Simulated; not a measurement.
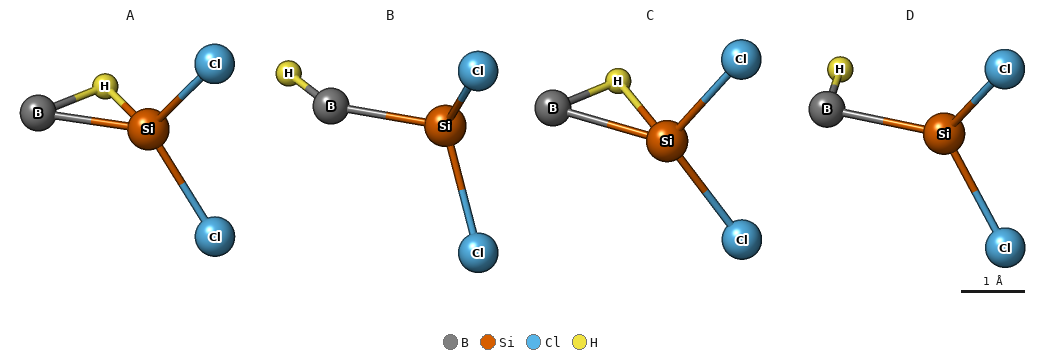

4 geometries from one relaxation of BSiHCl2, in shuffled order. The picture is a ball-and-stick view, seen at a tilt.

The run was meant to prepare an end point of a later path (hydrogen shift) calculation, from a guessed geometry; whether the relaxed structure still is that end point isn't judged here.

Theory: UKS B3LYP/6-31G* in the program. Set-up: collinear spin; force threshold 0.02 eV/Å; at most 50 steps.

Order the frames from highest to lowest energy.

A, C, D, B. They are steps 0, 6, 10, 20, at +2.482 eV, +1.372 eV, +0.565 eV relative to the last. The energy falls by 2.482 eV in 17 accepted moves (20 points after the start). Largest force component: 3.6 eV/Å at the start, 0.0051 eV/Å at the end. The line search rejected the trial steps at points 3, 13, 19 of the run, counted from 0. The atom that moves furthest after the best rigid fit is the H atom (1.28 Å). By element the largest moves are H 1.28 Å, Si 0.60 Å, B 0.56 Å, Cl 0.36 Å. Some distances before and after: H–Si 1.440 → 2.945 Å, B–H 1.311 → 1.186 Å, B–Si 1.822 → 1.911 Å, Cl–Si 2.033 → 2.083 Å. Bonds break: H–Si (1.44 → 2.94 Å). Among the angles between lasting bonds that change: Si–B–H 51.7° → 142.8°, B–Si–Cl 126.0° → 113.5°, Cl–Si–Cl 105.6° → 109.9°. Cost: 42 s on 2 threads of AMD EPYC 9R45 96-Core Processor (Zen 5), with other jobs on the host, peak memory 0.24 GiB.
